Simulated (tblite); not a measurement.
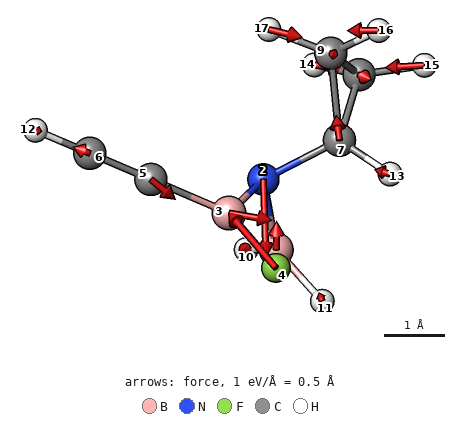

Starting geometry of C5H8B2FN with the computed forces as red arrows. The picture is a ball-and-stick view, seen at a tilt.

These are results of tblite, GFN2-xTB geometry optimisation, gas phase, not measurements. 

Question: Is this structure relaxed? If not, where do the atoms go?

Answer: It isn't relaxed: the largest force vector, on the F atom, is 2.95 eV/Å. The final displacements have little in common with the starting forces (cosine between the two patterns 0.25). The energy falls by 51.2 kcal/mol in 146 geometry steps. The largest move after the best rigid fit is that of the F atom, 2.33 Å. Largest moves by element: F 2.33 Å, H 1.97 Å, C 1.21 Å, B 0.78 Å, N 0.39 Å. Among the contacts that change: B–N 1.535 → 1.409 Å, B–F 1.454 → 1.334 Å, B–N 1.533 → 1.428 Å, C–H 1.120 → 1.079 Å. Among the angles between lasting bonds that change: B–N–B 107.4° → 123.5°, B–N–C 109.6° → 119.8°, H–C–H 122.4° → 113.8°.

Run time: the GFN2-xTB geometry optimisation behind this (17 atoms in its input) took 1.6 s of wall time on one thread of Arm Neoverse N1, with a peak memory of 0.18 GiB. The host was shared with other jobs.
